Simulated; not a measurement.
**Single-point calculation, with input and output: Si18N25 (part 1 of 2)**

Si18N25 (defect cell, 43 atoms in the cell), computed with DFT, HSE06, PAW, plane waves (unnamed code).

Figures and captions count atoms from 1; the log counts them from 0 in places.

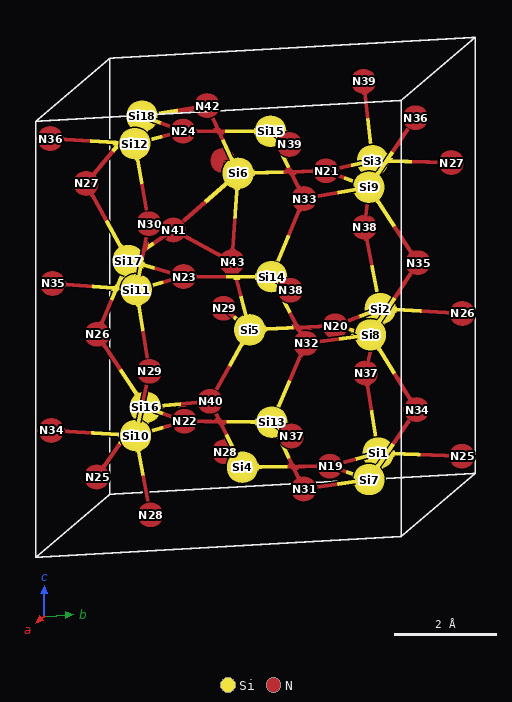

The structure (ball-and-stick view of the cell of the calculation, seen slightly off an axis; atoms are numbered from 1 in the order of the input). An atom can appear more than once, as a periodic image. Near neighbours in the periodic cell (some may lie outside the picture): Si has 4 N at 1.66 to 1.78 Å; Si has 5 N at 1.74 to 1.78 Å; N has 3 Si at 1.70 to 1.78 Å; N has 1 N at 1.34 Å and 2 Si at 1.66 to 1.78 Å.

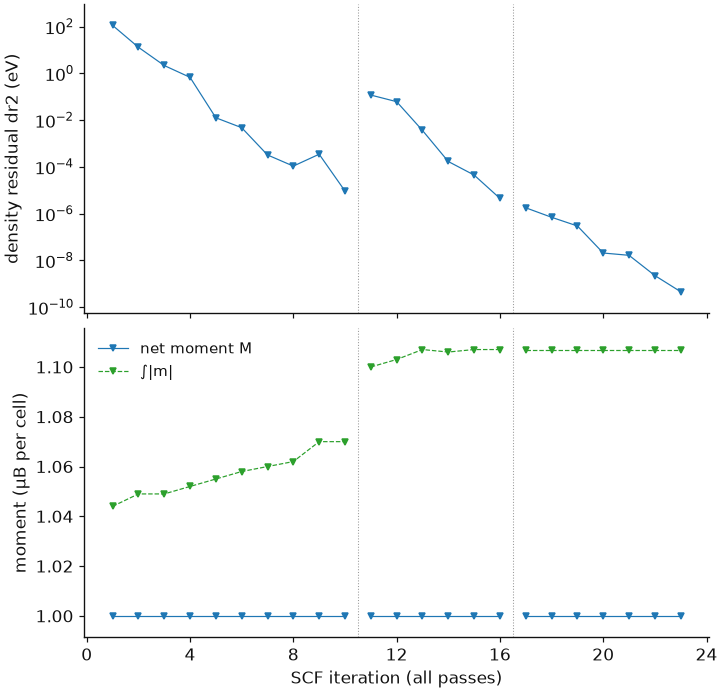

Convergence of the self-consistent field: density residual dr2 and magnetic moment against the SCF iteration. The run starts with a semilocal functional; after that each stretch between dotted lines is one SCF of the hybrid functional between two exact rebuilds of the exchange operator by the outer loop. Early passes are stopped at a loose threshold. The passes take 10, 6 and 7 iterations. The net moment stays at 1.0 μB per cell.

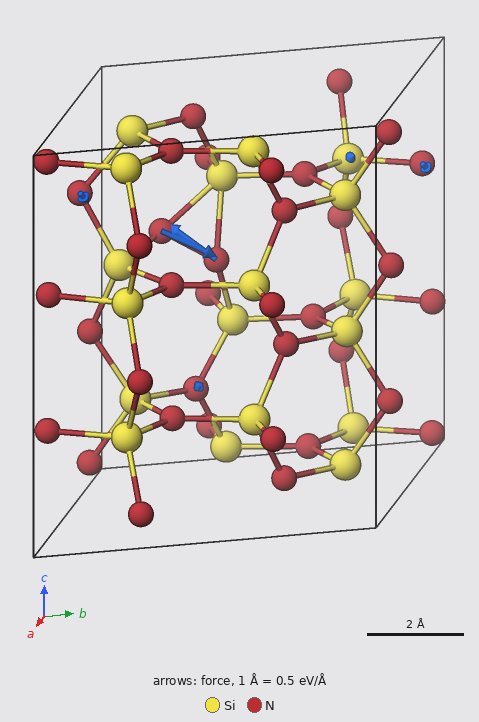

Forces on the atoms as blue arrows (ball-and-stick view of the cell of the calculation, seen slightly off an axis); the smallest are left out. The largest act on N41 (0.66 eV/Å); N43 (0.65 eV/Å). Atoms are counted from 1 in the order of the input and aren't labelled in the picture. 

These pictures come from the run below.

### Input
```yaml
crystal:
  lattice:
    - [7.624715, 0.000000, 0.000000]
    - [-3.812357, 6.603197, 0.000000]
    - [0.000000, 0.000000, 8.731299]
  atoms:
    - { symbol: Si, position: [0.170379, 0.769053, 0.082439] }
    - { symbol: Si, position: [0.167933, 0.774126, 0.413147] }
    - { symbol: Si, position: [0.170530, 0.753542, 0.753605] }
    - { symbol: Si, position: [0.231092, 0.409506, 0.075960] }
    - { symbol: Si, position: [0.227496, 0.428626, 0.389578], spin: 0.333 }
    - { symbol: Si, position: [0.230844, 0.397559, 0.750426] }
    - { symbol: Si, position: [0.591188, 0.829289, 0.079570] }
    - { symbol: Si, position: [0.592787, 0.833794, 0.411486] }
    - { symbol: Si, position: [0.587328, 0.827931, 0.749485] }
    - { symbol: Si, position: [0.821673, 0.236947, 0.242275] }
    - { symbol: Si, position: [0.834692, 0.241534, 0.578429] }
    - { symbol: Si, position: [0.825499, 0.235727, 0.912275] }
    - { symbol: Si, position: [0.762963, 0.597986, 0.247098] }
    - { symbol: Si, position: [0.766037, 0.597734, 0.581275] }
    - { symbol: Si, position: [0.762321, 0.594455, 0.914310] }
    - { symbol: Si, position: [0.404448, 0.178817, 0.249487] }
    - { symbol: Si, position: [0.428821, 0.136962, 0.591513] }
    - { symbol: Si, position: [0.405952, 0.170178, 0.917677] }
    - { symbol: N, position: [0.330433, 0.669123, 0.080228] }
    - { symbol: N, position: [0.332900, 0.683941, 0.401936] }
    - { symbol: N, position: [0.331589, 0.658694, 0.758146] }
    - { symbol: N, position: [0.663724, 0.338597, 0.247298] }
    - { symbol: N, position: [0.671721, 0.337643, 0.580364] }
    - { symbol: N, position: [0.665145, 0.334986, 0.913100] }
    - { symbol: N, position: [0.329744, 0.030583, 0.085871] }
    - { symbol: N, position: [0.335095, 0.032643, 0.413639] }
    - { symbol: N, position: [0.355439, 0.006788, 0.763961] }
    - { symbol: N, position: [0.969793, 0.307735, 0.078382] }
    - { symbol: N, position: [0.968000, 0.304494, 0.407334] }
    - { symbol: N, position: [0.971171, 0.303494, 0.746655] }
    - { symbol: N, position: [0.694091, 0.671202, 0.080455] }
    - { symbol: N, position: [0.699398, 0.677838, 0.414824] }
    - { symbol: N, position: [0.696161, 0.672450, 0.746743] }
    - { symbol: N, position: [0.671147, 0.975536, 0.244614] }
    - { symbol: N, position: [0.660576, 0.976889, 0.580092] }
    - { symbol: N, position: [0.675410, 0.973462, 0.914745] }
    - { symbol: N, position: [0.023625, 0.704447, 0.247992] }
    - { symbol: N, position: [0.029376, 0.702612, 0.583170] }
    - { symbol: N, position: [0.023459, 0.699067, 0.916809] }
    - { symbol: N, position: [0.298734, 0.334425, 0.240469] }
    - { symbol: N, position: [0.270023, 0.228257, 0.634291], spin: 0.333 }
    - { symbol: N, position: [0.300522, 0.326975, 0.919214] }
    - { symbol: N, position: [0.306522, 0.396016, 0.558481], spin: 0.333 }
  symmetry: { detect: false }
kpoints:
  mp_grid: { grid: [1, 1, 1], shift: [0.25, 0.25, 0.25] }
hamiltonian:
  xc: hse06
magnetization:
  spin_polarized: true
scf:
  occupations: { method: fermi_dirac, width: 0.01 }
output:
  forces: true
  eigenvalues: true
  populations: true
  eigenstates: { kpoints: [[0.25, 0.25, 0.25]], e_range: [-6.0, 6.0], localisation: true }
  write_density: true
  write_potential: true
  elf: true
  volumetric_format: npy
```

Launched with:
```bash
dft run in.yaml --threads 4 --pin off --max-ram 42750MiB --runs-dir r --events-out ev --progress --plain --backend cuda --devices 0, --max-vram 37GiB
```

### What the program printed
```
Pseudopotentials: kind: paw
Functional definition: HSE06
  parameter a = 0.25
  parameter omega = 0.11/bohr
  exchange = pbe_x - a*pbe_x_sr(omega) + a*exact_x_sr(omega)
  correlation = pbe_c
Crystal: 43 atoms, lattice volume = 439.599 Å³
Basis set: ecut = 420 eV, 8663 PW (Γ), exchange–correlation on 108×108×120 points (8 copies of the dense FFT grid, shifted against one another)
Bands: 142, of which v1, the nominal top of the filled ones, is band 99 counted from 1 (98 counted from 0)
Symmetry: 1 space group operations
k-points: 1
Non-local potential: Si, projectors of the file, l = 0: 2, l = 1: 2, l = 2: 2
Non-local potential: N, projectors of the file, l = 0: 2, l = 1: 2, l = 2: 1
PAW form: soft (Blöchl's): semilocal exchange-correlation on the pseudo side does not see the compensation charge
PAW frozen core: Si, regenerated for the run's functional, and the local potential with it (the file was generated under x = pbe(κ = 0.804, μ = 0.2195149727645171), c = pbe(β = 0.06672455060314922))
PAW frozen core: N, regenerated for the run's functional, and the local potential with it (the file was generated under x = pbe(κ = 0.804, μ = 0.2195149727645171), c = pbe(β = 0.06672455060314922))
PAW one-centre angular grid: Si, 110 points (default); XC on 64 Gauss nodes
PAW one-centre angular grid: N, 110 points (default); XC on 64 Gauss nodes
Initial density: superposition of atomic densities (chi_scale 0.1, normalization cell, long waves kept (reshape's long-wave potential 0.15 eV rms))
Starting moments: Σ|m| = 0.999 μB on 3 of 43 sites
Initial wavefunctions: pseudopotential atomic-orbital guess
Functional: x = pbe(κ = 0.804, μ = 0.2195149727645171), c = pbe(β = 0.06672455060314922), warm-up for x = pbe(κ = 0.804, μ = 0.2195149727645171) + 0.25 (exact − pbe) at short range (hse, ω = 0.20786987370883472 Å⁻¹), c = pbe(β = 0.06672455060314922); HSE06 as pw.x's `hse` composes it (authors' and Libxc's form: `xc: wpbeh`)
iter 1 solved again at ethr=5.73e-2 eV; its pass at ethr=1.00e-1 eV (dr2=1.13e2 eV) is discarded
SCF iter   1: F=—  HF=-21118.223534 eV  |F-HF|=—  |Δ(HF+E_count)|=         —  Δρ=7.90e-2 (↑7.90e-2 ↓7.88e-2)  dr2=1.13e2  dr2_m=2.35e-1  M=1.000 μB ∫|m|=1.044 μB  β_m=0.30  ethr=5.73e-2  ⟨swp⟩=2.0  Hψ=1576  notcnv=0
preconditioner: auto → none  [insulator: Δε(μ)=0.398 eV  Ē_g=15.527 eV  σ=0.010 eV  W_gap=1.00  n_scr=108 (ndim 8)  ℏωp=24.9 eV  f_vac=0.011  D(μ)=0.00/eV (n_scr^D=0)]
SCF iter   2: F=—  HF=-21085.092303 eV  |F-HF|=—  |Δ(HF+E_count)|=    3.31e1  Δρ=3.06e-2 (↑3.06e-2 ↓3.04e-2)  dr2=1.31e1  dr2_m=1.05e-1  M=1.000 μB ∫|m|=1.049 μB  β_m=0.30  ethr=5.72e-2  ⟨swp⟩=2.0  Hψ=568  notcnv=0
SCF iter   3: F=—  HF=-21083.874748 eV  |F-HF|=—  |Δ(HF+E_count)|=    1.22e0  Δρ=1.80e-2 (↑1.76e-2 ↓1.80e-2)  dr2=2.17e0  dr2_m=5.03e-2  M=1.000 μB ∫|m|=1.049 μB  β_m=0.30  ethr=6.67e-3  ⟨swp⟩=8.0  Hψ=893  notcnv=0  defer=2
SCF iter   4: F=—  HF=-21083.931773 eV  |F-HF|=—  |Δ(HF+E_count)|=   5.70e-2  Δρ=6.72e-3 (↑6.58e-3 ↓6.72e-3)  dr2=6.76e-1  dr2_m=2.96e-2  M=1.000 μB ∫|m|=1.052 μB  β_m=0.30  ethr=1.10e-3  ⟨swp⟩=5.5  Hψ=796  notcnv=0
iter 5 solved again at ethr=6.12e-6 eV; its pass at ethr=3.43e-4 eV (dr2=1.21e-2 eV) is discarded
SCF iter   5: F=—  HF=-21083.808811 eV  |F-HF|=—  |Δ(HF+E_count)|=   1.23e-1  Δρ=2.25e-3 (↑2.25e-3 ↓2.21e-3)  dr2=1.26e-2  dr2_m=1.61e-2  M=1.000 μB ∫|m|=1.055 μB  β_m=0.30  ethr=6.12e-6  ⟨swp⟩=9.5  Hψ=1628  notcnv=0  defer=7
SCF iter   6: F=—  HF=-21083.815333 eV  |F-HF|=—  |Δ(HF+E_count)|=   6.52e-3  Δρ=1.63e-3 (↑1.63e-3 ↓1.60e-3)  dr2=4.75e-3  dr2_m=9.13e-3  M=1.000 μB ∫|m|=1.058 μB  β_m=0.30  ethr=6.12e-6  ⟨swp⟩=7.5  Hψ=889  notcnv=0
SCF iter   7: F=—  HF=-21083.819412 eV  |F-HF|=—  |Δ(HF+E_count)|=   4.08e-3  Δρ=1.15e-3 (↑1.15e-3 ↓1.14e-3)  dr2=3.24e-4  dr2_m=5.15e-3  M=1.000 μB ∫|m|=1.060 μB  β_m=0.30  ethr=2.41e-6  ⟨swp⟩=8.0  Hψ=738  notcnv=0
Mixer restart at iter 7: flushing history
spin-set hold released at iteration 7 (site moments contracting): the magnetisation degrees of freedom join the quasi-Newton model from the next iteration; the mixer history was flushed
SCF iter   8: F=—  HF=-21083.821923 eV  |F-HF|=—  |Δ(HF+E_count)|=   2.51e-3  Δρ=8.57e-4 (↑8.57e-4 ↓8.56e-4)  dr2=1.08e-4  dr2_m=2.90e-3  M=1.000 μB ∫|m|=1.062 μB  β_m=0.65  ethr=1.65e-7  ⟨swp⟩=3.5  Hψ=643  notcnv=0
SCF iter   9: F=—  HF=-21083.825300 eV  |F-HF|=—  |Δ(HF+E_count)|=   3.38e-3  Δρ=1.48e-4 (↑1.47e-4 ↓1.48e-4)  dr2=3.48e-4  dr2_m=1.68e-5  M=1.000 μB ∫|m|=1.070 μB  β_m=0.53  ethr=5.48e-8  ⟨swp⟩=5.5  Hψ=1007  notcnv=0
SCF iter  10: F=-21083.825212 eV  HF=-21083.825216 eV  |F-HF|=3.76e-6  |Δ(HF+E_count)|=   8.43e-5  Δρ=4.22e-5 (↑4.22e-5 ↓3.47e-5)  dr2=9.30e-6  dr2_m=4.10e-6  M=1.000 μB ∫|m|=1.070 μB  ethr=5.48e-8  ⟨swp⟩=4.0  Hψ=679  notcnv=0
SCF 1 stopped early in 10 iterations: F = -21083.825212 eV  dr2 = 9.30e-6
  greatest PAW one-centre occupation: 0.821 electrons in one spin orbital (limit 2), on the N atom at site 40 (counted from 0), in its partial waves of l = 0
Initial density: handed on by an earlier stage of this run
Starting moments: Σ|m| = 0.999 μB on 3 of 43 sites; this step starts from the density that it was given
Initial wavefunctions: those handed on with the density
Functional: x = pbe(κ = 0.804, μ = 0.2195149727645171) + 0.25 (exact − pbe) at short range (hse, ω = 0.20786987370883472 Å⁻¹), c = pbe(β = 0.06672455060314922); HSE06 as pw.x's `hse` composes it (authors' and Libxc's form: `xc: wpbeh`)
Exchange kernel: α = 0.2500, screened, ω = 0.2079 Å⁻¹, Wigner–Seitz truncation, v(0) = 745.9571 eV·Å³, q-mesh 1×1×1, nearest image of the exchange supercell L = 7.62 Å, pair-density grid 36×36×45, without the augmentation charges, whose exchange is taken in its separable form (sized by the pseudopotential files, 45×45×60 at the most)
Frozen-core exchange: fock
SCF iter   1: F=—  HF=-21093.784445 eV  |F-HF|=—  |Δ(HF+E_count)|=         —  Δρ=3.60e-3 (↑3.43e-3 ↓3.60e-3)  dr2=1.18e-1  dr2_m=1.68e-3  M=1.000 μB ∫|m|=1.100 μB  β_m=0.30  ethr=4.72e-8  ⟨swp⟩=13.0  Hψ=2019  notcnv=0
preconditioner: auto → none  [insulator: Δε(μ)=2.742 eV  Ē_g=16.561 eV  σ=0.010 eV  W_gap=1.00  n_scr=108 (ndim 8)  ℏωp=24.9 eV  f_vac=0.036  D(μ)=0.00/eV (n_scr^D=0)]
SCF iter   2: F=—  HF=-21093.828487 eV  |F-HF|=—  |Δ(HF+E_count)|=   4.40e-2  Δρ=2.74e-3 (↑2.62e-3 ↓2.74e-3)  dr2=6.16e-2  dr2_m=1.50e-3  M=1.000 μB ∫|m|=1.103 μB  β_m=0.56  ethr=4.72e-8  ⟨swp⟩=6.0  Hψ=1376  notcnv=0
SCF iter   3: F=—  HF=-21093.803557 eV  |F-HF|=—  |Δ(HF+E_count)|=   2.49e-2  Δρ=5.20e-4 (↑5.20e-4 ↓5.01e-4)  dr2=3.63e-3  dr2_m=1.02e-4  M=1.000 μB ∫|m|=1.107 μB  β_m=0.58  ethr=4.72e-8  ⟨swp⟩=6.0  Hψ=1356  notcnv=0
SCF iter   4: F=—  HF=-21093.802491 eV  |F-HF|=—  |Δ(HF+E_count)|=   1.07e-3  Δρ=1.43e-4 (↑1.05e-4 ↓1.43e-4)  dr2=1.70e-4  dr2_m=2.71e-5  M=1.000 μB ∫|m|=1.106 μB  β_m=0.57  ethr=4.72e-8  ⟨swp⟩=6.0  Hψ=1096  notcnv=0
SCF iter   5: F=—  HF=-21093.802475 eV  |F-HF|=—  |Δ(HF+E_count)|=   1.69e-5  Δρ=6.56e-5 (↑6.56e-5 ↓5.38e-5)  dr2=4.48e-5  dr2_m=6.46e-6  M=1.000 μB ∫|m|=1.107 μB  β_m=0.57  ethr=4.72e-8  ⟨swp⟩=6.0  Hψ=676  notcnv=0
SCF iter   6: F=-21093.802460 eV  HF=-21093.802462 eV  |F-HF|=2.21e-6  |Δ(HF+E_count)|=   1.27e-5  Δρ=2.89e-5 (↑2.89e-5 ↓2.51e-5)  dr2=4.50e-6  dr2_m=2.26e-6  M=1.000 μB ∫|m|=1.107 μB  ethr=2.19e-8  ⟨swp⟩=6.0  Hψ=594  notcnv=0
SCF 2 stopped early in 6 iterations: F = -21093.802460 eV  dr2 = 4.50e-6
  Residual-converged pass: ⟨swp⟩=4.0  Hψ=706  notcnv=0  max |occ|·‖R‖ = 5.8e-6 eV (tolerance 6.7e-6 eV)  dr2=4.55e-6  dr2_m=2.28e-6  dr2_onsite=4.15e-7  max |Δocc| = 0.0e0
  greatest PAW one-centre occupation: 0.824 electrons in one spin orbital (limit 2), on the N atom at site 40 (counted from 0), in its partial waves of l = 0
hybrid outer 1: dexx = +7.624e-2 eV, tail = 4.97e-5 eV
```

The HSE06 single point behind this (43 atoms in its input) took 14 s of wall time on one NVIDIA H100 GPU, with 4 threads of AMD EPYC 7R13. The host was shared, so the time is rough. The unnamed code was a development build.
